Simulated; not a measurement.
**The MoGe2As4 monolayer under a gate**

How does the MoGe2As4 monolayer take up charge from its gate?

Method: plane-wave DFT, PBE-D3(BJ), built-in PAW, in the first sound run; inputs show where later runs differ.

### 1. Set-up

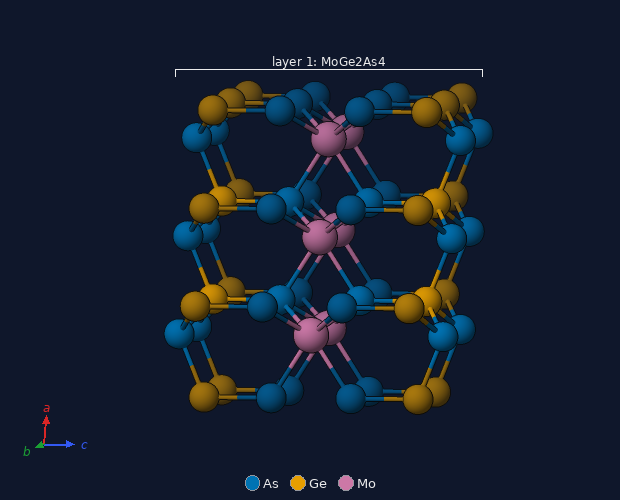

The cell as given, from the side, with the c axis across the page (arsenic blue, germanium orange, molybdenum pink). 2×1×1 cells are drawn. Some periodic images of atoms are drawn too.

The cell holds 7 atoms: 4 As, 2 Ge and 1 Mo. Its edges and angles: a = 3.730 Å, b = 3.730 Å, c = 49.220 Å, α = 90.0°, β = 90.0°, γ = 120.0°. Vacuum lies along c.

### 2. Relaxation

The starting cell is a guess, so the in-plane lattice and the atoms are relaxed first, with the slab cut off from its images along the normal.

input.yaml

```yaml
crystal:
  lattice:
    - [3.73, 0.0, 0.0]
    - [-1.865, 3.2302747561, 0.0]
    - [0.0, 0.0, 49.2195424057]
  atoms:
    - { symbol: As, position: [0.0, 0.0, 0.407358521] }
    - { symbol: Ge, position: [0.3333333333, 0.6666666667, 0.4248921795] }
    - { symbol: As, position: [0.3333333333, 0.6666666667, 0.4720279286] }
    - { symbol: Mo, position: [0.0, 0.0, 0.5] }
    - { symbol: As, position: [0.3333333333, 0.6666666667, 0.5279720714] }
    - { symbol: Ge, position: [0.3333333333, 0.6666666667, 0.5751078205] }
    - { symbol: As, position: [0.0, 0.0, 0.592641479] }
  periodic: [true, true, false]
kpoints:
  mp_grid: { grid: [12, 12, 1] }
hamiltonian:
  xc: pbe
  dispersion: d3bj
scf:
  occupations: { method: fermi_dirac, width: 0.05 }
  convergence: { dr2_threshold: 1.0e-09 }
relax:
  f_tol: 0.004
  max_steps: 90
  cell: {}
output:
  write_potential: true
  write_density: true
  volumetric_format: npy
```

The run is started by

```sh
> dft run input.yaml --threads 4 --pin off --max-ram 12288MiB --backend cpu --events-out ev --progress --plain --runs-dir out
```

Numbers of over 12 decimals in the logs are rounded to 6 here.

The program printed:

```text
Warning: relax.cell: scf.convergence.dr2_threshold = 1e-9 eV is looser than the 1.91488656446e-10 eV advised for a relaxation that steers and ends on the stress (1e-10 eV for each atom of the cell: 7, times the square of relax.cell.stress_2d_tol = 0.05 N/m over 19.1 Å (the atoms' height at the walk's start and 5 Å past either face), 2.615e-2 GPa, over a crystal's default 0.05). What an SCF threshold leaves in a stress goes as its square root, and in the free energy as the threshold itself, and one threshold admits the most on a small cell: [figures from the program's tests cut] Set scf.convergence.dr2_threshold to 1.91488656446e-10 eV or tighter. [rest of the remark cut]
Engine: dft, aarch64-unknown-linux-gnu
Pseudopotentials: kind: paw
Pseudopotential: As, paw, valence charge 15, recommended cutoff 420 eV (normal), As.paw
Pseudopotential: Ge, paw, valence charge 14, recommended cutoff 420 eV (normal), Ge.paw
Pseudopotential: Mo, paw, valence charge 14, recommended cutoff 420 eV (normal), Mo.paw
Functional definition: PBE
  parameter kappa = 0.804
  parameter beta = 0.066725
  exchange = pbe_x(kappa = kappa, mu = beta*pi^2/3)
  correlation = pbe_c(beta = beta)
Crystal: 7 atoms, lattice volume = 593.043 Å³
Basis set: ecut = 420 eV, 11661 PW (Γ), exchange–correlation on 50×50×720 points (8 copies of the dense FFT grid, shifted against one another)
Bands: 62, of which v1, the nominal top of the filled ones, is band 51 counted from 1 (50 counted from 0)
Symmetry: 12 space group operations
Space group: P-6m2 (ITA 187), of the structure as read, at distance tolerance 8.4e-5 Å
k-points: 19 of 144 (time reversal used)
Non-local potential: As, projectors of the file, l = 0: 2, l = 1: 2, l = 2: 3, l = 3: 1
Non-local potential: Ge, projectors of the file, l = 0: 2, l = 1: 2, l = 2: 3, l = 3: 1
Non-local potential: Mo, projectors of the file, l = 0: 3, l = 1: 2, l = 2: 2, l = 3: 1
PAW form: soft (Blöchl's): semilocal exchange-correlation on the pseudo side does not see the compensation charge
PAW one-centre angular grid: As, 590 points (default); XC on 64 Gauss nodes
PAW one-centre angular grid: Ge, 590 points (default); XC on 64 Gauss nodes
PAW one-centre angular grid: Mo, 590 points (default); XC on 64 Gauss nodes
Initial density: superposition of atomic densities (neutral atoms: chi_scale 0, normalization atom), corrected by the library's trained network
Initial wavefunctions: pseudopotential atomic-orbital guess
Functional: x = pbe(κ = 0.804, μ = 0.219515), c = pbe(β = 0.066725)
SCF iter   1: F=—  HF=-32972.241189 eV  |F-HF|=—  |Δ(HF+E_count)|=         —  Δρ=4.16e-3  dr2=7.87e-1  ethr=1.77e-3  ⟨swp⟩=12.1  Hψ=6344  notcnv=0  defer=18
preconditioner: auto → LDOS  [metal: Δε(μ)=0.045 eV  Ē_g=8.846 eV  σ=0.050 eV  W_gap=0.22  n_scr=84 (ndim 8)  ℏωp=8.9 eV  f_vac=0.741  D(μ)=1.66/eV (n_scr^D=10)  β→1.0]
SCF iter   2: F=—  HF=-32972.191283 eV  |F-HF|=—  |Δ(HF+E_count)|=   4.99e-2  Δρ=2.80e-3  dr2=2.39e-1  ethr=7.72e-4  ⟨swp⟩=4.0  Hψ=1887  notcnv=0  defer=72
SCF iter   3: F=—  HF=-32972.167804 eV  |F-HF|=—  |Δ(HF+E_count)|=   2.35e-2  Δρ=5.23e-4  dr2=2.71e-3  ethr=2.34e-4  ⟨swp⟩=3.7  Hψ=1906  notcnv=0  defer=72
SCF iter   4: F=—  HF=-32972.167027 eV  |F-HF|=—  |Δ(HF+E_count)|=   7.78e-4  Δρ=1.67e-4  dr2=2.51e-4  ethr=2.65e-6  ⟨swp⟩=3.3  Hψ=2224  notcnv=0  defer=72
SCF iter   5: F=—  HF=-32972.167032 eV  |F-HF|=—  |Δ(HF+E_count)|=   5.52e-6  Δρ=5.42e-5  dr2=2.84e-5  ethr=2.46e-7  ⟨swp⟩=3.3  Hψ=2031  notcnv=0  defer=72
SCF iter   6: F=—  HF=-32972.167093 eV  |F-HF|=—  |Δ(HF+E_count)|=   6.08e-5  Δρ=2.65e-5  dr2=1.32e-5  ethr=2.79e-8  ⟨swp⟩=3.3  Hψ=2252  notcnv=0  defer=72
SCF iter   7: F=—  HF=-32972.167084 eV  |F-HF|=—  |Δ(HF+E_count)|=   8.65e-6  Δρ=7.55e-6  dr2=3.36e-7  ethr=1.30e-8  ⟨swp⟩=2.9  Hψ=1565  notcnv=0  defer=72
SCF iter   8: F=—  HF=-32972.167122 eV  |F-HF|=—  |Δ(HF+E_count)|=   3.75e-5  Δρ=3.04e-6  dr2=3.30e-8  ethr=3.30e-10  ⟨swp⟩=3.7  Hψ=2534  notcnv=0  defer=72
SCF iter   9: F=—  HF=-32972.167122 eV  |F-HF|=—  |Δ(HF+E_count)|=   1.83e-7  Δρ=1.13e-6  dr2=3.67e-9  ethr=3.23e-11  ⟨swp⟩=3.6  Hψ=2383  notcnv=0  defer=72
SCF iter  10: F=-32972.167122 eV  HF=-32972.167122 eV  |F-HF|=4.56e-8  |Δ(HF+E_count)|=   9.17e-8  Δρ=3.47e-7  dr2=2.94e-10  ethr=1.00e-12  ⟨swp⟩=11.4  Hψ=7990  notcnv=0
SCF 1 converged in 10 iterations: F = -32972.167122 eV  dr2 = 2.94e-10
  greatest PAW one-centre occupation: 0.999 electrons in one spin orbital (limit 2), on the As atom at site 4 (counted from 0), in its partial waves of l = 2
relax step   1: F+E_penalty+E_count = -32972.16712220 eV  Δ(F+E_penalty+E_count) = +0.000e0 eV  max|allowed force component| = 2.752e0 eV/Å  Δτ_max = 0.0000 Å  P = +2.796 N/m  Ω = 593.043 Å³  fix = [c, alpha, beta]  reactions: c +0.000 N/m  (10 SCF iters, accepted)
Crystal: 7 atoms, lattice volume = 588.839 Å³
Basis set: ecut = 420 eV, 11577 PW (Γ), exchange–correlation on 50×50×720 points (8 copies of the dense FFT grid, shifted against one another)
Initial density: handed on by an earlier stage of this run
Initial wavefunctions: those handed on with the density
iter 1 solved again at ethr=1.53e-4 eV; its pass at ethr=3.10e-3 eV (dr2=1.56e-1 eV) is discarded
SCF iter   1: F=—  HF=-32972.950911 eV  |F-HF|=—  |Δ(HF+E_count)|=         —  Δρ=4.47e-3  dr2=1.61e-1  ethr=1.53e-4  ⟨swp⟩=4.1  Hψ=6171  notcnv=0
preconditioner: auto → LDOS  [metal: Δε(μ)=0.142 eV  Ē_g=8.655 eV  σ=0.050 eV  W_gap=0.45  n_scr=84 (ndim 8)  ℏωp=8.9 eV  f_vac=0.732  D(μ)=0.70/eV (n_scr^D=6)  β→1.0]
SCF iter   2: F=—  HF=-32972.976097 eV  |F-HF|=—  |Δ(HF+E_count)|=   2.52e-2  Δρ=2.30e-3  dr2=3.54e-1  ethr=1.53e-4  ⟨swp⟩=5.6  Hψ=2942  notcnv=0  defer=5
SCF iter   3: F=—  HF=-32972.925986 eV  |F-HF|=—  |Δ(HF+E_count)|=   5.01e-2  Δρ=7.47e-4  dr2=1.88e-2  ethr=1.53e-4  ⟨swp⟩=4.0  Hψ=2138  notcnv=0  defer=76
SCF iter   4: F=—  HF=-32972.924032 eV  |F-HF|=—  |Δ(HF+E_count)|=   1.95e-3  Δρ=3.30e-4  dr2=2.89e-3  ethr=1.85e-5  ⟨swp⟩=3.1  Hψ=1838  notcnv=0  defer=76
SCF iter   5: F=—  HF=-32972.923530 eV  |F-HF|=—  |Δ(HF+E_count)|=   5.03e-4  Δρ=1.21e-4  dr2=1.57e-4  ethr=2.84e-6  ⟨swp⟩=3.0  Hψ=1815  notcnv=0  defer=76
SCF iter   6: F=—  HF=-32972.923531 eV  |F-HF|=—  |Δ(HF+E_count)|=   1.59e-6  Δρ=3.82e-5  dr2=1.06e-5  ethr=1.54e-7  ⟨swp⟩=3.0  Hψ=2163  notcnv=0  defer=76
SCF iter   7: F=—  HF=-32972.923558 eV  |F-HF|=—  |Δ(HF+E_count)|=   2.64e-5  Δρ=1.36e-5  dr2=1.03e-6  ethr=1.04e-8  ⟨swp⟩=3.2  Hψ=2352  notcnv=0  defer=76
SCF iter   8: F=—  HF=-32972.923587 eV  |F-HF|=—  |Δ(HF+E_count)|=   2.92e-5  Δρ=3.55e-6  dr2=7.05e-8  ethr=1.01e-9  ⟨swp⟩=3.5  Hψ=2454  notcnv=0  defer=76
[...]
SCF iter   9: F=—  HF=-32973.240896 eV  |F-HF|=—  |Δ(HF+E_count)|=   7.11e-7  Δρ=2.82e-6  dr2=3.50e-8  ethr=7.89e-10  ⟨swp⟩=3.4  Hψ=2110  notcnv=0  defer=69
SCF iter  10: F=—  HF=-32973.240896 eV  |F-HF|=—  |Δ(HF+E_count)|=   1.02e-7  Δρ=7.18e-7  dr2=2.73e-9  ethr=3.43e-11  ⟨swp⟩=3.9  Hψ=2768  notcnv=0  defer=69
SCF iter  11: F=-32973.240896 eV  HF=-32973.240896 eV  |F-HF|=1.70e-9  |Δ(HF+E_count)|=   1.12e-8  Δρ=1.97e-7  dr2=1.44e-10  ethr=1.00e-12  ⟨swp⟩=11.2  Hψ=7950  notcnv=0
SCF 3 converged in 11 iterations: F = -32973.240896 eV  dr2 = 1.44e-10
relax step   3: F+E_penalty+E_count = -32973.24089627 eV  Δ(F+E_penalty+E_count) = -3.173e-1 eV  max|allowed force component| = 3.924e-1 eV/Å  Δτ_max = 0.1949 Å  P = -2.372 N/m  Ω = 577.938 Å³  energy of the carried Pulay correction = +7.101e-4 eV  fix = [c, alpha, beta]  reactions: c -0.000 N/m  (11 SCF iters, accepted)
[...]
relax step   4: F+E_penalty+E_count = -32973.32059319 eV  Δ(F+E_penalty+E_count) = -7.970e-2 eV  max|allowed force component| = 1.788e-1 eV/Å  Δτ_max = 0.1209 Å  P = -0.520 N/m  Ω = 563.756 Å³  energy of the carried Pulay correction = +1.394e-3 eV  fix = [c, alpha, beta]  reactions: c -0.000 N/m  (11 SCF iters, accepted)
[...]
relax step   5: F+E_penalty+E_count = -32973.32382435 eV  Δ(F+E_penalty+E_count) = -3.231e-3 eV  max|allowed force component| = 3.715e-2 eV/Å  Δτ_max = 0.0152 Å  P = +0.006 N/m  Ω = 562.045 Å³  energy of the carried Pulay correction = +1.477e-3 eV  fix = [c, alpha, beta]  reactions: c +0.000 N/m  (9 SCF iters, accepted)
[...]
relax step   6: F+E_penalty+E_count = -32973.32362503 eV  Δ(F+E_penalty+E_count) = +1.993e-4 eV  max|allowed force component| = 6.448e-2 eV/Å  Δτ_max = 0.0048 Å  P = +0.048 N/m  Ω = 562.030 Å³  energy of the carried Pulay correction = +1.478e-3 eV  fix = [c, alpha, beta]  (8 SCF iters, rejected (line search))
[...]
relax step   7: F+E_penalty+E_count = -32973.32390820 eV  Δ(F+E_penalty+E_count) = -8.385e-5 eV  max|allowed force component| = 2.846e-4 eV/Å  Δτ_max = 0.0021 Å  P = -0.003 N/m  Ω = 562.173 Å³  energy of the carried Pulay correction = +1.471e-3 eV  fix = [c, alpha, beta]  reactions: c -0.000 N/m  (8 SCF iters, accepted)
Initial wavefunctions: pseudopotential atomic-orbital guess (no wavefunctions were taken with the density)
iter 1 solved again at ethr=6.99e-7 eV; its pass at ethr=3.10e-3 eV (dr2=7.13e-4 eV) is discarded
SCF iter   1: F=—  HF=-32973.322595 eV  |F-HF|=—  |Δ(HF+E_count)|=         —  Δρ=2.60e-5  dr2=6.79e-7  ethr=6.99e-7  ⟨swp⟩=6.8  Hψ=10546  notcnv=0
eigensolver tolerance schedule: the retry pair's looser diagonalisation over-reported the residual by 1049.03 of it (diagonalisation noise at 0.31 of the residual, at the tolerance the schedule requests for it); recorded, not acted on — ethr = c·dr2/N_el stays at c = 1.0e-1
preconditioner: auto → Resta (q_TF=auto, 2.053 Å⁻¹)  ε∞=2.2  [insulator: Δε(μ)=0.593 eV  Ē_g=8.486 eV  σ=0.050 eV  W_gap=0.99  n_scr=74 (ndim 8)  ℏωp=9.1 eV  f_vac=0.721  D(μ)=0.01/eV (n_scr^D=0)  ε∞_Penn≈2.2  vacuum switching on, ρ_ref=5.2e-3 e/Å³]
SCF iter   2: F=—  HF=-32973.322629 eV  |F-HF|=—  |Δ(HF+E_count)|=   3.42e-5  Δρ=1.61e-5  dr2=4.06e-7  ethr=6.66e-10  ⟨swp⟩=4.4  Hψ=3433  notcnv=0
SCF iter   3: F=—  HF=-32973.322630 eV  |F-HF|=—  |Δ(HF+E_count)|=   2.40e-7  Δρ=5.44e-6  dr2=8.20e-8  ethr=3.98e-10  ⟨swp⟩=2.1  Hψ=2156  notcnv=0
SCF iter   4: F=—  HF=-32973.322630 eV  |F-HF|=—  |Δ(HF+E_count)|=   6.32e-8  Δρ=4.58e-6  dr2=5.48e-7  ethr=8.04e-11  ⟨swp⟩=3.4  Hψ=2484  notcnv=0  recentre
SCF iter   5: F=—  HF=-32973.322630 eV  |F-HF|=—  |Δ(HF+E_count)|=   4.93e-8  Δρ=6.91e-7  dr2=9.75e-9  ethr=8.04e-11  ⟨swp⟩=2.6  Hψ=1821  notcnv=0
SCF iter   6: F=-32973.322630 eV  HF=-32973.322630 eV  |F-HF|=3.13e-10  |Δ(HF+E_count)|=   1.60e-9  Δρ=4.16e-7  dr2=5.82e-10  ethr=1.00e-12  ⟨swp⟩=13.2  Hψ=9338  notcnv=0
SCF 8 converged in 6 iterations: F = -32973.322630 eV  dr2 = 5.82e-10
relax step   8: F+E_penalty+E_count = -32973.32262961 eV  Δ(F+E_penalty+E_count) = +1.279e-3 eV  max|allowed force component| = 3.484e-4 eV/Å  Δτ_max = 0.0000 Å  P = -0.009 N/m  Ω = 562.173 Å³  fix = [c, alpha, beta]  reactions: c -0.000 N/m  stress off target by 8.77e-3 N/m on what of the cell is left free  SCF on the basis re-selected at this cell (its energy is not comparable with the rows above)  (6 SCF iters)
basis re-selected at this cell: Δ(F+E_penalty+E_count) = +1.279e-3 eV, ΔP = -0.006 N/m vs the last step (what re-selecting the basis moved, of the pressure what is left beyond the Pulay correction that the steps carried, after the strain that the cell walked since its last selection, with what the two solves' SCF thresholds leave and, on support functions, any second-order correction that the steps lacked; it is no m [...]
SCF converged after 6 iterations
Free energy (F): -32973.322630 eV
Harris-Foulkes:  -32973.322630 eV  (|F-HF|=3.13e-10)
Internal energy: -32973.322455 eV  (E = F + TS)
E sigma→0 (E₀):  -32973.322542 eV
Entropy (-TS):   -0.000174 eV (-0.025 meV/atom)
Fermi energy:    -4.673931 eV
--- Per-component energies (eV) ---
  E_band       = -2903.043088
  E_kinetic    = 1077.220117
  E_local      = -689970.803336  (includes V_loc(G=0)·N_el)
  E_nonlocal   = -1700.159966
  E_hartree    = 344104.503104
  E_xc         = -651.616285
  E_vxc        = -675.382804  (∫ρ·V_xc dr)
  E_paw        = -14582.783359  (= ΣΔE_a)
  E_vpaw       = 157.083567  (= ΣTr[D̂ρ^β])
  E_aug_tail   = 0.000705  (compensation charges beyond the density's cutoff)
  E_ewald      = 328752.762569
  E_disp       = -2.446004  (pairwise vdW)
  E_smearing   = -0.000174  (= −TS)
  E_closure    = -0.000000  (closes the sum)
  Σ components = -32973.322630   (vs F -32973.322630, Δ=0.00e0)
--- Forces (eV/Å), atoms counted from 1 ---
  atom   1  As     0.00000000    -0.00000000    -0.00034840
  atom   2  Ge    -0.00000000    -0.00000000    -0.00016677
  atom   3  As    -0.00000000    -0.00000000    -0.00021373
  atom   4  Mo     0.00000000    -0.00000000     0.00000000
  atom   5  As     0.00000000    -0.00000000     0.00021373
  atom   6  Ge    -0.00000000    -0.00000000     0.00016677
  atom   7  As     0.00000000    -0.00000000     0.00034840
  max |Σ_I F_I| component: 4.16e-16 eV/Å
--- 2D stress c σ (N/m, compression-positive) ---
       -0.008773      -0.000000       0.000000
       -0.000000      -0.008773       0.000000
        0.000000       0.000000      -0.000000
  P = ½ c Tr σ = -0.0088 N/m
--- Band table (eV; the first three rows and the last of 19) ---
  k-point 0: bands = [... 47 lower, -5.0066, -5.0066, -4.9784, -4.9784, -2.6315, -2.6107, -2.0307, -2.0307, ... 7 higher]
  k-point 1: bands = [... 47 lower, -5.6227, -5.2127, -5.1774, -5.0236, -2.4436, -2.4336, -1.8870, -1.8743, ... 7 higher]
  k-point 2: bands = [... 47 lower, -5.7350, -5.6662, -5.6193, -5.1903, -2.9217, -2.8967, -2.0338, -2.0189, ... 7 higher]
  k-point 18: bands = [... 47 lower, -7.3945, -6.5187, -5.8331, -5.0566, -4.3857, -4.1584, -3.2167, -3.0639, ... 7 higher]
  the weakly bound empty levels are not read free of the cell's end (no_gap_told)
--- Relaxed structure (7 steps of the walk, 6 accepted, 1 SCFs on fresh bases) ---
  F+E_penalty+E_count = -32973.32262961 eV   max|allowed force component| = 3.484e-4 eV/Å   (the final SCF, on the basis selected at the relaxed cell)
  cell:  # Å, volume = 562.1732 Å³
    - [3.631625, 3.6406195474785105e-18, 0]
    - [-1.815812, 3.145079, 0]
    - [0, 0, 49.2195424057]
  atoms:
    - { symbol: As, position: [1.3178113080276215e-17, -5.1357255561990634e-17, 0.396691] }
    - { symbol: Ge, position: [0.333333, 0.666667, 0.420911] }
    - { symbol: As, position: [0.333333, 0.666667, 0.470172] }
    - { symbol: Mo, position: [1.0573552618554978e-17, -5.1357255561990634e-17, 0.5] }
    - { symbol: As, position: [0.333333, 0.666667, 0.529828] }
    - { symbol: Ge, position: [0.333333, 0.666667, 0.579089] }
    - { symbol: As, position: [7.968992156833747e-18, -5.1357255561990634e-17, 0.603309] }
```

Run time: 2.7 min. Hardware: 4 threads of Arm Neoverse V1, shared host; peak memory 1.4 GiB; 11 min of CPU time.

The steps of the relaxation:

```
step  energy less that of the first step (eV)  largest force component (eV/Å)  volume (Å³)
   1                                   0.0000                          2.7523       593.04
   2                                  -0.7565                          1.0834       588.84
   3                                  -1.0738                          0.3924       577.94
   4                                  -1.1535                          0.1788       563.76
   5                                  -1.1567                          0.0372       562.04
   6                                  -1.1565                          0.0645       562.03
   7                                  -1.1568                          0.0003       562.17
  8*                                  -1.1555                          0.0003       562.17
```

Relaxation steps marked * repeat the geometry before them on a plane-wave basis chosen anew for their cell, so energy and pressure can jump there. Relaxation step 6 was tried and not accepted.

The run keeps the 12 symmetry operations that it works with, so distortions that break them were not tested.

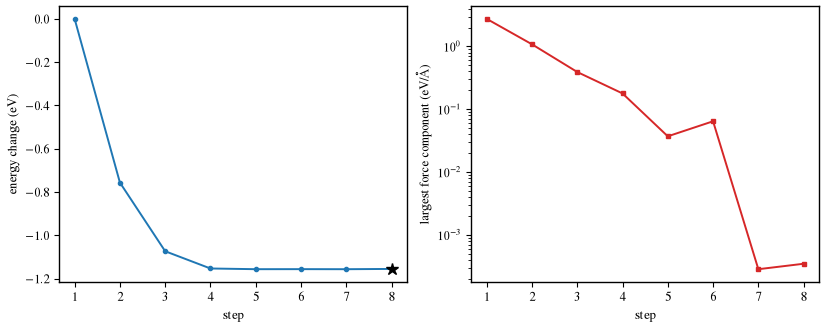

Energy and largest force along the relaxation. Stars mark steps on a basis chosen anew.

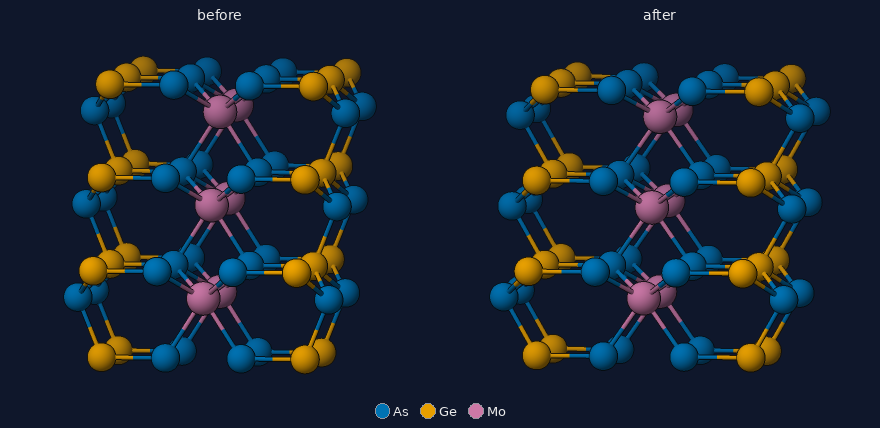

The structure before and after the relaxation, drawn at the same scale.

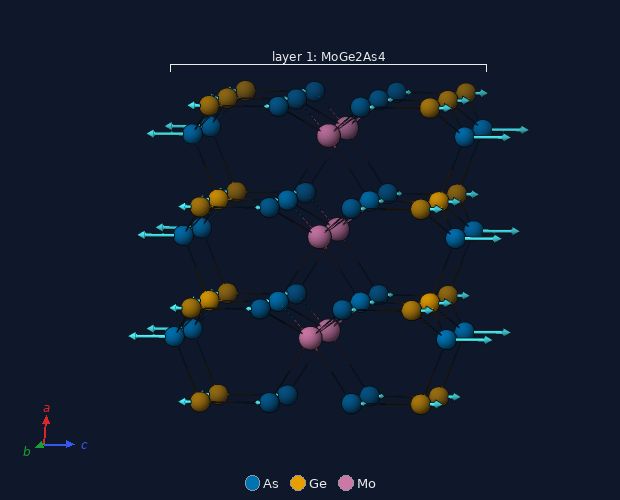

Displacements in the relaxation, exaggerated, measured against the changing cell; the longest in the cell stands for 0.53 Å. 2×1×1 cells are drawn. Some periodic images of atoms are drawn too.

```
cell as run  before  after  change
      a (Å)   3.730  3.632  -2.6 %
      b (Å)   3.730  3.632  -2.6 %
```

The atoms that moved most (Å, along periodic axes as changes of fractional coordinates times the final cell, across vacuum about the mean position):

```
atom     dx     dy      dz  length
 As7  0.000  0.000   0.525   0.525
 As1  0.000  0.000  -0.525   0.525
 Ge2  0.000  0.000  -0.196   0.196
 Ge6  0.000  0.000   0.196   0.196
 As5  0.000  0.000   0.091   0.091
 As3  0.000  0.000  -0.091   0.091
```

Numbers from this step:

| Property | Result |
| --- | --- |
| energy at zero smearing | -32973.3225 eV |

The lattice constant a goes from 3.730 to 3.632 Å.

[end of part 1 of 4]

[Logs are printed without paths, hosts, clocks, repeated set-up lines and the standing remarks that a program may print on its own settings, such as how far it seeks lower states.]

[Hosts, paths, dates, database ids (printed as entryN), source tags and the programs' standing remarks are cut or masked in the printed files.]

[Maps of the electrostatic potential energy from the program leave out the sawtooth potential of an applied field or a dipole correction, so their vacuum need not be flat; planar profiles and work functions include it.]
